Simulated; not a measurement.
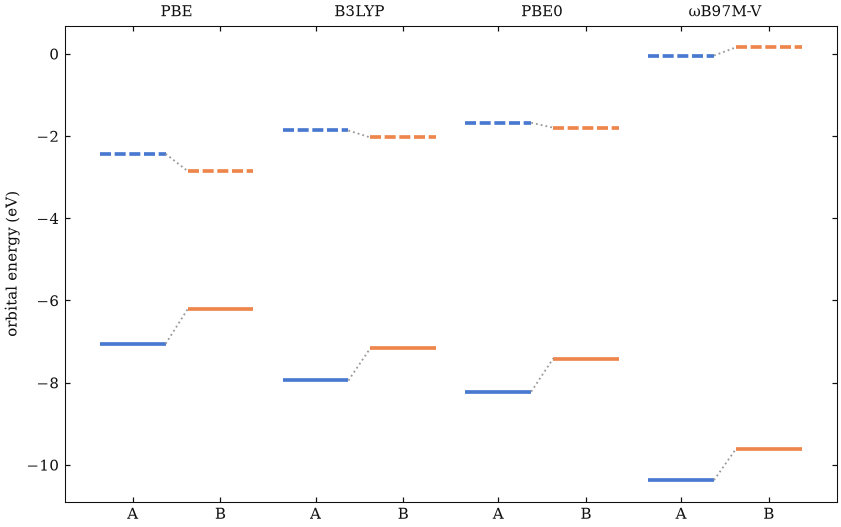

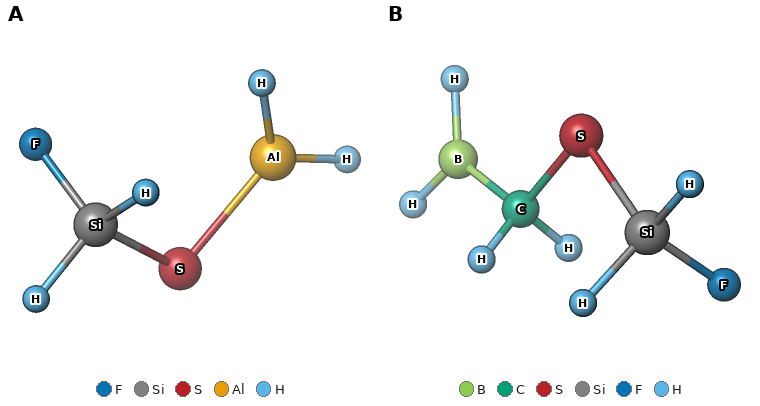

One change: A, AlSiH₄SF (SMILES F[SiH2][S][AlH2]), becomes B, CH₆BFSSi (SMILES BCS[SiH2]F). AlH₂ on S is replaced by CH₄B (bound through C). HOMO (solid) and LUMO (dashed) computed in def2-TZVPP at PBE0-D4/def2-TZVP geometries, both minima by their frequencies, gas phase. Empty levels above zero depend strongly on the basis.

What does the change do to HOMO and LUMO?

Answer. PBE: the HOMO rises by 0.84 eV, the LUMO falls by 0.42 eV, and the separation goes from 4.62 to 3.36 eV. B3LYP: the HOMO rises by 0.79 eV, the LUMO falls by 0.17 eV, and the separation goes from 6.08 to 5.12 eV. PBE0: the HOMO rises by 0.81 eV, the LUMO falls by 0.12 eV, and the separation goes from 6.54 to 5.62 eV. ωB97M-V: the HOMO rises by 0.76 eV, the LUMO rises by 0.20 eV, and the separation goes from 10.33 to 9.77 eV.

Do the functionals agree on the effect?

Answer. Not on every direction; the HOMO shift lies between 0.76 and 0.84 eV and the LUMO shift between −0.42 and 0.20 eV, while the separations themselves differ by up to 6.4 eV between functionals.

Known limits of this run: one conformer of each flexible molecule.
